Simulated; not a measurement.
## SiH$_{3}$OF: molecular dynamics (part 1 of 3)

SiH$_{3}$OF, computed with RKS PBE0-D4/def2-SVP.

It belongs to a series of runs on one base structure; here: dynamics from the last frame of an earlier run. Figures and captions count atoms from 1; the log counts them from 0 in places.

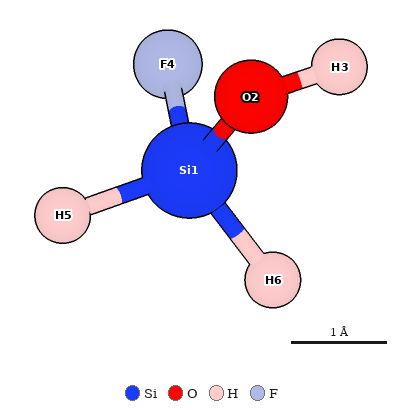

Figure 1. The starting structure (ball-and-stick view, seen at a tilt; atoms are numbered from 1 in the order of the input). Bond lengths as drawn: F–Si 1.64 Å, H–O 0.99 Å, H–Si 1.50 to 1.52 Å and O–Si 1.62 Å.

**Key numbers**

```csv
quantity,value
outcome,finished
mean temperature over the second half,1091 K
trajectory,"166 steps, 83 fs"
ensemble,nvt_langevin
temperature in the input,1500.0 K
time step,0.5 fs
potential energy (last step),−12678.2287 eV
mean-field energy (last step),−12678.1675 eV
largest force (length of the vector) (last step),2.008 eV/Å
hardware,"1 thread of Arm Neoverse V2, 24 GiB of memory available, shared host"
wall time,3 min
peak memory,0.11 GiB
```

So short a trajectory is not equilibrated. The logged temperature at the start can lie below the typed one, since it is counted over all degrees of freedom.

**Input**
```yaml
crystal:
  periodic: [false, false, false]
  atoms:
    - { symbol: Si, position_ang: [-0.219697, 0.122174, -0.026207] }
    - { symbol: O, position_ang: [-0.108172, 0.082847, 1.588428] }
    - { symbol: H, position_ang: [0.169135, -0.776086, 1.986439] }
    - { symbol: F, position_ang: [1.308834, 0.032833, -0.603991] }
    - { symbol: H, position_ang: [-0.809843, 1.499453, -0.28243] }
    - { symbol: H, position_ang: [-1.142165, -0.963338, -0.483352] }
basis:
  gaussian: { orbitals: def2-SVP }
hamiltonian:
  xc: pbe0
  dispersion: d4
md:
  timestep: 0.5
  n_steps: 166
  ensemble: nvt_langevin
  temperature: 1500.0
  initial_velocities: maxwell_boltzmann
  seed: 570990
  friction: 0.005
```

Launch command:
```bash
dft run input.yaml --threads 1 --pin off --max-ram 2048MiB --backend cpu --events-out ev --progress --plain --runs-dir out
```

**The program's output**
```
Engine: dft, aarch64-unknown-linux-gnu
Functional definition: PBE0
  parameter a = 0.25
  parameter kappa = 0.804
  parameter beta = 0.06672455060314922
  exchange = (1 - a)*pbe_x(kappa = kappa, mu = beta*pi^2/3) + a*exact_x
  correlation = pbe_c(beta = beta)
611 factors; integrals over basis functions are off by at most 4.8e-4 eV
mean field evaluation 1: about -12674.1216 eV, gradient 5.1e1 eV
mean field evaluation 2: about -12668.2295 eV, gradient 7.7e1 eV
mean field evaluation 4: about -12678.3330 eV, gradient 2.7e0 eV
mean field evaluation 8: about -12678.3483 eV, gradient 5.3e-2 eV
mean field -12678.34833693 eV, -465.9207076890 hartree, gradient 2.8e-5 eV, S^2 0.000000; 0 other end points of the search recorded, 0 dependent functions left out
the calculation of the forces begins
reference -12678.34835684 eV, -465.9207084209 hartree; 17, 17 occupied and 44, 44 virtual orbitals, 611 factors
md step     0: t =     0.00 fs  T =  1250.0 K  F+E_penalty+E_count = -12678.41028459 eV  E_kin = 0.969450 eV  (23 SCF iters)
these checks for a lower state are left out or cut short: starts, cluster_reference, orbital_swaps, neighbouring_geometries, increment
611 factors; integrals over basis functions are off by at most 4.8e-4 eV
mean field evaluation 16: about -12678.3412 eV, gradient 8.7e-3 eV
mean field -12678.34515542 eV, -465.9205907709 hartree, gradient 7.6e-5 eV, S^2 0.000000; 0 other end points of the search recorded, 0 dependent functions left out
the calculation of the forces begins
reference -12678.34517531 eV, -465.9205915017 hartree; 17, 17 occupied and 44, 44 virtual orbitals, 611 factors
md step     1: t =     0.50 fs  T =  1226.5 K  F+E_penalty+E_count = -12678.40704770 eV  E_kin = 0.951201 eV  (23 SCF iters, 3 dispersion substeps)
[... from here on the SCF iterations and repeated set-up lines of each step are left out, up to the last step ...]
md step     2: t =     1.00 fs  T =  1182.5 K  F+E_penalty+E_count = -12678.39897017 eV  E_kin = 0.917099 eV  (23 SCF iters, 3 dispersion substeps)
md step     3: t =     1.50 fs  T =  1198.7 K  F+E_penalty+E_count = -12678.38570750 eV  E_kin = 0.929676 eV  (22 SCF iters, 3 dispersion substeps)
md step     4: t =     2.00 fs  T =  1260.1 K  F+E_penalty+E_count = -12678.36602159 eV  E_kin = 0.977258 eV  (23 SCF iters, 3 dispersion substeps)
md step     5: t =     2.50 fs  T =  1237.3 K  F+E_penalty+E_count = -12678.33931159 eV  E_kin = 0.959607 eV  (23 SCF iters, 3 dispersion substeps)
md step     6: t =     3.00 fs  T =  1202.1 K  F+E_penalty+E_count = -12678.30650240 eV  E_kin = 0.932269 eV  (23 SCF iters, 3 dispersion substeps)
md step     7: t =     3.50 fs  T =  1179.4 K  F+E_penalty+E_count = -12678.26955560 eV  E_kin = 0.914673 eV  (23 SCF iters, 3 dispersion substeps)
md step     8: t =     4.00 fs  T =  1136.5 K  F+E_penalty+E_count = -12678.22879790 eV  E_kin = 0.881457 eV  (23 SCF iters, 3 dispersion substeps)
md step     9: t =     4.50 fs  T =  1151.3 K  F+E_penalty+E_count = -12678.18497587 eV  E_kin = 0.892886 eV  (24 SCF iters, 3 dispersion substeps)
md step    10: t =     5.00 fs  T =  1012.4 K  F+E_penalty+E_count = -12678.13970280 eV  E_kin = 0.785214 eV  (23 SCF iters, 3 dispersion substeps)
md step    11: t =     5.50 fs  T =   999.0 K  F+E_penalty+E_count = -12678.09163810 eV  E_kin = 0.774815 eV  (24 SCF iters, 3 dispersion substeps)
md step    12: t =     6.00 fs  T =   884.2 K  F+E_penalty+E_count = -12678.04343124 eV  E_kin = 0.685758 eV  (24 SCF iters, 3 dispersion substeps)
md step    13: t =     6.50 fs  T =   796.0 K  F+E_penalty+E_count = -12678.00147083 eV  E_kin = 0.617366 eV  (23 SCF iters, 3 dispersion substeps)
md step    14: t =     7.00 fs  T =   766.1 K  F+E_penalty+E_count = -12677.96677482 eV  E_kin = 0.594161 eV  (23 SCF iters, 3 dispersion substeps)
md step    15: t =     7.50 fs  T =   726.1 K  F+E_penalty+E_count = -12677.94076258 eV  E_kin = 0.563160 eV  (22 SCF iters, 3 dispersion substeps)
md step    16: t =     8.00 fs  T =   732.4 K  F+E_penalty+E_count = -12677.92616716 eV  E_kin = 0.568041 eV  (27 SCF iters, 3 dispersion substeps)
md step    17: t =     8.50 fs  T =   695.5 K  F+E_penalty+E_count = -12677.92065502 eV  E_kin = 0.539370 eV  (24 SCF iters, 3 dispersion substeps)
md step    18: t =     9.00 fs  T =   715.8 K  F+E_penalty+E_count = -12677.92155075 eV  E_kin = 0.555163 eV  (24 SCF iters, 3 dispersion substeps)
md step    19: t =     9.50 fs  T =   765.6 K  F+E_penalty+E_count = -12677.92552597 eV  E_kin = 0.593755 eV  (24 SCF iters, 3 dispersion substeps)
md step    20: t =    10.00 fs  T =   740.6 K  F+E_penalty+E_count = -12677.92901828 eV  E_kin = 0.574368 eV  (27 SCF iters, 3 dispersion substeps)
md step    21: t =    10.50 fs  T =   736.7 K  F+E_penalty+E_count = -12677.93479569 eV  E_kin = 0.571318 eV  (27 SCF iters, 3 dispersion substeps)
md step    22: t =    11.00 fs  T =   839.6 K  F+E_penalty+E_count = -12677.94291477 eV  E_kin = 0.651183 eV  (27 SCF iters, 3 dispersion substeps)
md step    23: t =    11.50 fs  T =   866.7 K  F+E_penalty+E_count = -12677.95095421 eV  E_kin = 0.672193 eV  (27 SCF iters, 3 dispersion substeps)
md step    24: t =    12.00 fs  T =   790.3 K  F+E_penalty+E_count = -12677.95880595 eV  E_kin = 0.612924 eV  (27 SCF iters, 3 dispersion substeps)
md step    25: t =    12.50 fs  T =   783.5 K  F+E_penalty+E_count = -12677.96956813 eV  E_kin = 0.607667 eV  (27 SCF iters, 3 dispersion substeps)
md step    26: t =    13.00 fs  T =   752.5 K  F+E_penalty+E_count = -12677.98425070 eV  E_kin = 0.583611 eV  (27 SCF iters, 3 dispersion substeps)
md step    27: t =    13.50 fs  T =   788.3 K  F+E_penalty+E_count = -12678.00234541 eV  E_kin = 0.611343 eV  (27 SCF iters, 3 dispersion substeps)
md step    28: t =    14.00 fs  T =   791.5 K  F+E_penalty+E_count = -12678.02316910 eV  E_kin = 0.613867 eV  (23 SCF iters, 3 dispersion substeps)
md step    29: t =    14.50 fs  T =   833.2 K  F+E_penalty+E_count = -12678.04636332 eV  E_kin = 0.646194 eV  (23 SCF iters, 3 dispersion substeps)
md step    30: t =    15.00 fs  T =   856.0 K  F+E_penalty+E_count = -12678.07333639 eV  E_kin = 0.663868 eV  (24 SCF iters, 3 dispersion substeps)
md step    31: t =    15.50 fs  T =   929.2 K  F+E_penalty+E_count = -12678.10352444 eV  E_kin = 0.720643 eV  (23 SCF iters, 3 dispersion substeps)
md step    32: t =    16.00 fs  T =   975.7 K  F+E_penalty+E_count = -12678.13772792 eV  E_kin = 0.756700 eV  (24 SCF iters, 3 dispersion substeps)
md step    33: t =    16.50 fs  T =  1059.5 K  F+E_penalty+E_count = -12678.17514712 eV  E_kin = 0.821673 eV  (24 SCF iters, 3 dispersion substeps)
md step    34: t =    17.00 fs  T =  1114.3 K  F+E_penalty+E_count = -12678.21263792 eV  E_kin = 0.864229 eV  (24 SCF iters, 3 dispersion substeps)
md step    35: t =    17.50 fs  T =  1195.2 K  F+E_penalty+E_count = -12678.24828229 eV  E_kin = 0.926936 eV  (24 SCF iters, 3 dispersion substeps)
md step    36: t =    18.00 fs  T =  1224.4 K  F+E_penalty+E_count = -12678.28001756 eV  E_kin = 0.949600 eV  (24 SCF iters, 3 dispersion substeps)
md step    37: t =    18.50 fs  T =  1166.8 K  F+E_penalty+E_count = -12678.30310412 eV  E_kin = 0.904948 eV  (24 SCF iters, 3 dispersion substeps)
md step    38: t =    19.00 fs  T =  1153.2 K  F+E_penalty+E_count = -12678.31704637 eV  E_kin = 0.894368 eV  (23 SCF iters, 3 dispersion substeps)
md step    39: t =    19.50 fs  T =  1179.7 K  F+E_penalty+E_count = -12678.32506512 eV  E_kin = 0.914906 eV  (24 SCF iters, 3 dispersion substeps)
md step    40: t =    20.00 fs  T =  1253.8 K  F+E_penalty+E_count = -12678.32816741 eV  E_kin = 0.972416 eV  (24 SCF iters, 3 dispersion substeps)
md step    41: t =    20.50 fs  T =  1320.5 K  F+E_penalty+E_count = -12678.32618926 eV  E_kin = 1.024128 eV  (23 SCF iters, 3 dispersion substeps)
md step    42: t =    21.00 fs  T =  1361.9 K  F+E_penalty+E_count = -12678.31842144 eV  E_kin = 1.056214 eV  (22 SCF iters, 3 dispersion substeps)
md step    43: t =    21.50 fs  T =  1320.3 K  F+E_penalty+E_count = -12678.30503403 eV  E_kin = 1.024008 eV  (23 SCF iters, 3 dispersion substeps)
md step    44: t =    22.00 fs  T =  1268.3 K  F+E_penalty+E_count = -12678.28724530 eV  E_kin = 0.983615 eV  (23 SCF iters, 3 dispersion substeps)
md step    45: t =    22.50 fs  T =  1213.6 K  F+E_penalty+E_count = -12678.26622535 eV  E_kin = 0.941201 eV  (23 SCF iters, 3 dispersion substeps)
md step    46: t =    23.00 fs  T =  1196.6 K  F+E_penalty+E_count = -12678.24280228 eV  E_kin = 0.928057 eV  (24 SCF iters, 3 dispersion substeps)
md step    47: t =    23.50 fs  T =  1101.8 K  F+E_penalty+E_count = -12678.21820347 eV  E_kin = 0.854531 eV  (24 SCF iters, 3 dispersion substeps)
md step    48: t =    24.00 fs  T =  1075.2 K  F+E_penalty+E_count = -12678.19423779 eV  E_kin = 0.833863 eV  (24 SCF iters, 3 dispersion substeps)
md step    49: t =    24.50 fs  T =  1027.6 K  F+E_penalty+E_count = -12678.16987121 eV  E_kin = 0.796994 eV  (24 SCF iters, 3 dispersion substeps)
md step    50: t =    25.00 fs  T =   905.9 K  F+E_penalty+E_count = -12678.14548507 eV  E_kin = 0.702571 eV  (24 SCF iters, 3 dispersion substeps)
md step    51: t =    25.50 fs  T =   926.8 K  F+E_penalty+E_count = -12678.12311054 eV  E_kin = 0.718825 eV  (24 SCF iters, 3 dispersion substeps)
md step    52: t =    26.00 fs  T =   872.1 K  F+E_penalty+E_count = -12678.10063044 eV  E_kin = 0.676387 eV  (25 SCF iters, 3 dispersion substeps)
md step    53: t =    26.50 fs  T =   832.9 K  F+E_penalty+E_count = -12678.07840167 eV  E_kin = 0.645931 eV  (25 SCF iters, 3 dispersion substeps)
md step    54: t =    27.00 fs  T =   786.3 K  F+E_penalty+E_count = -12678.05589983 eV  E_kin = 0.609813 eV  (23 SCF iters, 3 dispersion substeps)
md step    55: t =    27.50 fs  T =   763.3 K  F+E_penalty+E_count = -12678.03431458 eV  E_kin = 0.591953 eV  (23 SCF iters, 3 dispersion substeps)
md step    56: t =    28.00 fs  T =   770.4 K  F+E_penalty+E_count = -12678.01614058 eV  E_kin = 0.597530 eV  (23 SCF iters, 3 dispersion substeps)
md step    57: t =    28.50 fs  T =   746.1 K  F+E_penalty+E_count = -12678.00320104 eV  E_kin = 0.578643 eV  (22 SCF iters, 3 dispersion substeps)
md step    58: t =    29.00 fs  T =   786.6 K  F+E_penalty+E_count = -12677.99778241 eV  E_kin = 0.610075 eV  (22 SCF iters, 3 dispersion substeps)
md step    59: t =    29.50 fs  T =   784.2 K  F+E_penalty+E_count = -12677.99740350 eV  E_kin = 0.608227 eV  (22 SCF iters, 3 dispersion substeps)
md step    60: t =    30.00 fs  T =   760.7 K  F+E_penalty+E_count = -12677.99872212 eV  E_kin = 0.589931 eV  (22 SCF iters, 3 dispersion substeps)
md step    61: t =    30.50 fs  T =   797.8 K  F+E_penalty+E_count = -12677.99948072 eV  E_kin = 0.618777 eV  (22 SCF iters, 3 dispersion substeps)
md step    62: t =    31.00 fs  T =   801.4 K  F+E_penalty+E_count = -12677.99689680 eV  E_kin = 0.621567 eV  (22 SCF iters, 3 dispersion substeps)
md step    63: t =    31.50 fs  T =   814.5 K  F+E_penalty+E_count = -12677.98961791 eV  E_kin = 0.631662 eV  (22 SCF iters, 3 dispersion substeps)
md step    64: t =    32.00 fs  T =   751.9 K  F+E_penalty+E_count = -12677.98076849 eV  E_kin = 0.583132 eV  (22 SCF iters, 3 dispersion substeps)
md step    65: t =    32.50 fs  T =   692.1 K  F+E_penalty+E_count = -12677.97503639 eV  E_kin = 0.536756 eV  (22 SCF iters, 3 dispersion substeps)
md step    66: t =    33.00 fs  T =   741.3 K  F+E_penalty+E_count = -12677.97483301 eV  E_kin = 0.574943 eV  (22 SCF iters, 3 dispersion substeps)
md step    67: t =    33.50 fs  T =   679.4 K  F+E_penalty+E_count = -12677.98454222 eV  E_kin = 0.526879 eV  (22 SCF iters, 3 dispersion substeps)
md step    68: t =    34.00 fs  T =   702.9 K  F+E_penalty+E_count = -12678.00493700 eV  E_kin = 0.545134 eV  (22 SCF iters, 3 dispersion substeps)
md step    69: t =    34.50 fs  T =   741.1 K  F+E_penalty+E_count = -12678.03121938 eV  E_kin = 0.574754 eV  (22 SCF iters, 3 dispersion substeps)
md step    70: t =    35.00 fs  T =   712.7 K  F+E_penalty+E_count = -12678.05925840 eV  E_kin = 0.552743 eV  (22 SCF iters, 3 dispersion substeps)
md step    71: t =    35.50 fs  T =   729.1 K  F+E_penalty+E_count = -12678.08651874 eV  E_kin = 0.565434 eV  (22 SCF iters, 3 dispersion substeps)
md step    72: t =    36.00 fs  T =   741.5 K  F+E_penalty+E_count = -12678.11252787 eV  E_kin = 0.575098 eV  (22 SCF iters, 3 dispersion substeps)
md step    73: t =    36.50 fs  T =   840.3 K  F+E_penalty+E_count = -12678.13882314 eV  E_kin = 0.651712 eV  (22 SCF iters, 3 dispersion substeps)
md step    74: t =    37.00 fs  T =   924.3 K  F+E_penalty+E_count = -12678.16543082 eV  E_kin = 0.716864 eV  (24 SCF iters, 3 dispersion substeps)
md step    75: t =    37.50 fs  T =   999.9 K  F+E_penalty+E_count = -12678.19244023 eV  E_kin = 0.775489 eV  (24 SCF iters, 3 dispersion substeps)
md step    76: t =    38.00 fs  T =  1093.5 K  F+E_penalty+E_count = -12678.22329403 eV  E_kin = 0.848107 eV  (24 SCF iters, 3 dispersion substeps)
md step    77: t =    38.50 fs  T =  1196.5 K  F+E_penalty+E_count = -12678.25732001 eV  E_kin = 0.927936 eV  (23 SCF iters, 3 dispersion substeps)
md step    78: t =    39.00 fs  T =  1179.7 K  F+E_penalty+E_count = -12678.29396870 eV  E_kin = 0.914966 eV  (23 SCF iters, 3 dispersion substeps)
md step    79: t =    39.50 fs  T =  1204.3 K  F+E_penalty+E_count = -12678.32993321 eV  E_kin = 0.934012 eV  (24 SCF iters, 3 dispersion substeps)
md step    80: t =    40.00 fs  T =  1243.9 K  F+E_penalty+E_count = -12678.36048103 eV  E_kin = 0.964736 eV  (23 SCF iters, 3 dispersion substeps)
md step    81: t =    40.50 fs  T =  1226.2 K  F+E_penalty+E_count = -12678.38228597 eV  E_kin = 0.951029 eV  (24 SCF iters, 3 dispersion substeps)
md step    82: t =    41.00 fs  T =  1148.7 K  F+E_penalty+E_count = -12678.39350417 eV  E_kin = 0.890917 eV  (24 SCF iters, 3 dispersion substeps)
md step    83: t =    41.50 fs  T =  1146.2 K  F+E_penalty+E_count = -12678.39784297 eV  E_kin = 0.888978 eV  (23 SCF iters, 3 dispersion substeps)
md step    84: t =    42.00 fs  T =  1207.6 K  F+E_penalty+E_count = -12678.39951473 eV  E_kin = 0.936597 eV  (23 SCF iters, 3 dispersion substeps)
md step    85: t =    42.50 fs  T =  1212.4 K  F+E_penalty+E_count = -12678.40073301 eV  E_kin = 0.940314 eV  (24 SCF iters, 3 dispersion substeps)
md step    86: t =    43.00 fs  T =  1245.3 K  F+E_penalty+E_count = -12678.40099372 eV  E_kin = 0.965820 eV  (24 SCF iters, 3 dispersion substeps)
md step    87: t =    43.50 fs  T =  1164.2 K  F+E_penalty+E_count = -12678.39803957 eV  E_kin = 0.902934 eV  (24 SCF iters, 3 dispersion substeps)
md step    88: t =    44.00 fs  T =  1219.0 K  F+E_penalty+E_count = -12678.39151787 eV  E_kin = 0.945375 eV  (23 SCF iters, 3 dispersion substeps)
md step    89: t =    44.50 fs  T =  1156.5 K  F+E_penalty+E_count = -12678.38126446 eV  E_kin = 0.896945 eV  (23 SCF iters, 3 dispersion substeps)
md step    90: t =    45.00 fs  T =  1154.8 K  F+E_penalty+E_count = -12678.36751967 eV  E_kin = 0.895624 eV  (23 SCF iters, 3 dispersion substeps)
md step    91: t =    45.50 fs  T =  1127.4 K  F+E_penalty+E_count = -12678.35060015 eV  E_kin = 0.874348 eV  (23 SCF iters, 3 dispersion substeps)
md step    92: t =    46.00 fs  T =  1093.3 K  F+E_penalty+E_count = -12678.32938612 eV  E_kin = 0.847950 eV  (23 SCF iters, 3 dispersion substeps)
md step    93: t =    46.50 fs  T =  1083.4 K  F+E_penalty+E_count = -12678.30367102 eV  E_kin = 0.840211 eV  (24 SCF iters, 3 dispersion substeps)
md step    94: t =    47.00 fs  T =  1036.6 K  F+E_penalty+E_count = -12678.27572250 eV  E_kin = 0.803957 eV  (23 SCF iters, 3 dispersion substeps)
```
